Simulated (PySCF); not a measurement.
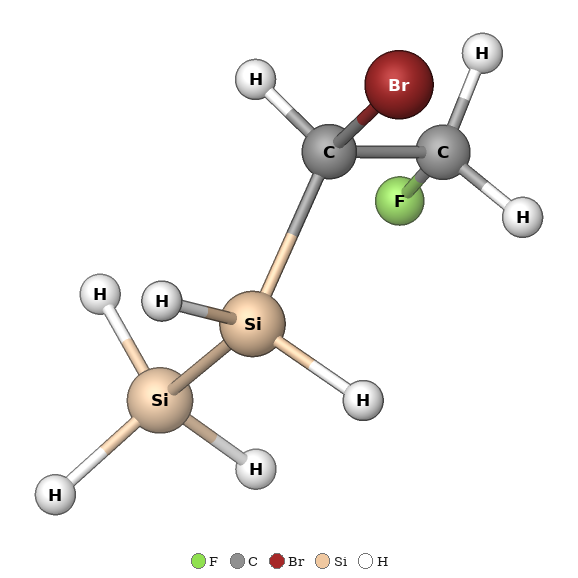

Computed geometry: GFN2-xTB optimisation. No frequency run is at hand to confirm it as a minimum. Method: CAM-B3LYP/def2-SVPD, gas phase (PySCF 2.14.0). Excitations: vertical, linear response.

What does the calculation give?

The species is C₂H₈BrFSi₂ (`FC[C@H](Br)[SiH2][SiH3]`).
- dipole moment: 0.39 D
- HOMO energy (Kohn–Sham orbital): −9.12 eV
- LUMO energy (Kohn–Sham orbital): 0.15 eV
- HOMO–LUMO gap: 9.28 eV
- mean static polarisability: 104.3 bohr³
- lowest vertical singlet excitation: 5.67 eV
- its oscillator strength: 0.026
- brightest of the 8 lowest singlets: 7.42 eV
- its oscillator strength: 0.11

The geometry is semi-empirical. Around Br, Si such bond lengths and angles can be off by a tenth of an ångström or more and by several degrees, and values that hang on the shape move with them.

Cost: the TDDFT CAM-B3LYP/def2-SVPD run behind this (14 atoms in its input) took 90 s of wall time on one thread of Arm Neoverse N1, with a peak memory of 0.98 GiB. The host was shared with other jobs, which can slow a run.
